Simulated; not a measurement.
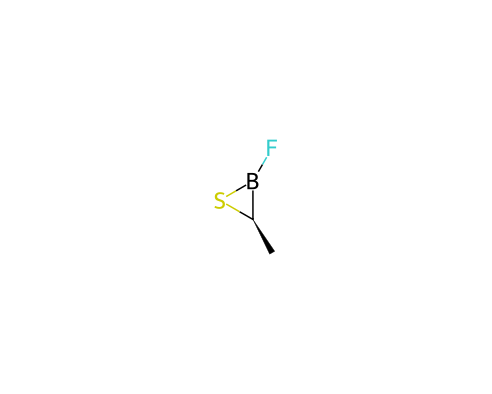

2D structure.

**Write the SMILES.**

C[C@H]1SB1F

**What is the molecular formula?**

C2H4BFS.

**An optimisation with PBE0-D4/def2-TZVP gave a structure of which point group?**

C1.

More results for the same structure follow; atom numbers are the same in all pictures, views and colours differ. The computed structure is the end point of a PBE0-D4/def2-TZVP optimisation.

### Vibrations

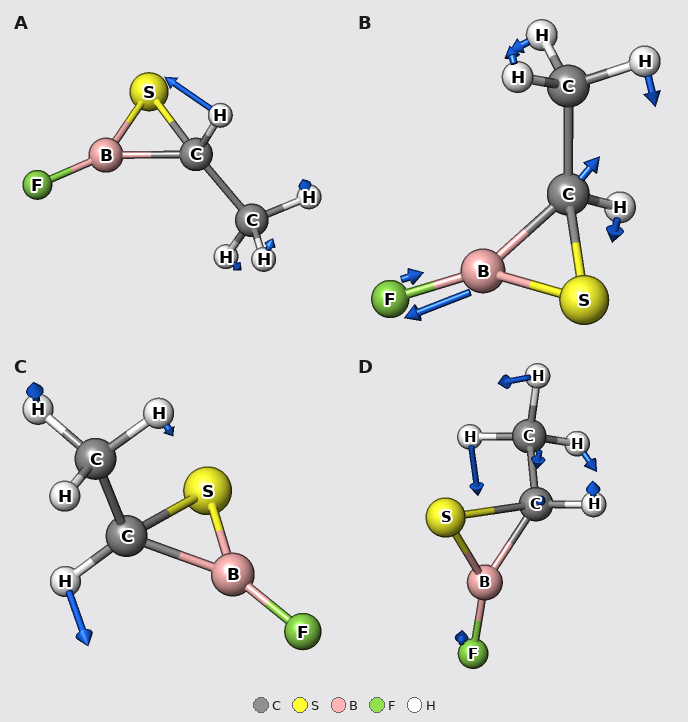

4 normal modes of one molecule or complex, as arrows. Harmonic vibrations computed with RKS PBE0-D4/def2-TZVP at a stationary point of the same level.

**Match the panels to the wavenumbers 172 cm⁻¹, 962 cm⁻¹, 1310 cm⁻¹, 1563 cm⁻¹.**

A: 1310 cm⁻¹
B: 1563 cm⁻¹
C: 962 cm⁻¹, angle bending
D: 172 cm⁻¹

### Levels of theory compared

Program: an electronic-structure code.

Tabulate HOMO energy (eV), HOMO–LUMO gap (eV) at these levels: BHLYP-D4/def2-TZVPP; CAM-B3LYP-D4/def2-TZVPP; SPW92 (LDA)/def2-TZVPP; r2SCAN0-D4/def2-TZVPP; r2SCANh-D4/def2-TZVPP; revPBE-D4/def2-TZVPP; ωB97X-V/def2-TZVPP.

```tsv
level	HOMO energy (eV)	HOMO–LUMO gap (eV)
BHLYP-D4/def2-TZVPP	−8.65	9.23
CAM-B3LYP-D4/def2-TZVPP	−8.92	9.58
SPW92 (LDA)/def2-TZVPP	−6.58	4.89
r2SCAN0-D4/def2-TZVPP	−7.78	7.54
r2SCANh-D4/def2-TZVPP	−7.11	6.37
revPBE-D4/def2-TZVPP	−6.38	5.07
ωB97X-V/def2-TZVPP	−9.94	11.71
```

### Dipole moment

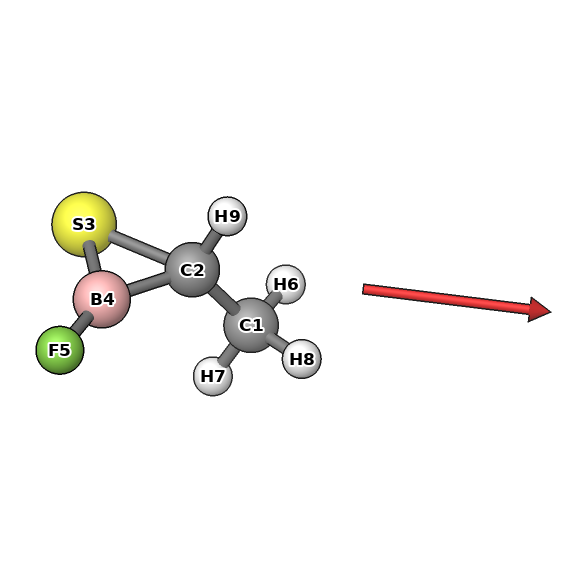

The arrow beside the molecule shows the direction of the dipole moment, from the negative to the positive end (its length means nothing). Method: RKS r2SCAN-D4/def2-TZVPP.

**How large is the dipole moment?**

1.73 D; it points from the side of S3, F5 to the side of H8 (the outermost atoms at the two ends).

Cost: 10 timed runs behind this (inputs of 9 atoms) needed 1.8 s to 3.2 min of wall time each (median 7.3 s), on 2 threads of Arm Neoverse V1. For example: revPBE-D4/def2-TZVPP single point, 2.9 s; CAM-B3LYP-D4/def2-TZVPP single point, 4.8 s; r2SCAN-D4/def2-TZVPP single point, 7 s; r2SCANh-D4/def2-TZVPP single point, 7.5 s; wB97X-V/def2-TZVPP single point, 12 s; PBE0-D4/def2-TZVP vibrational analysis, 3.2 min. This isn't a like-for-like benchmark. The hosts were shared with other jobs. The program was a development build.
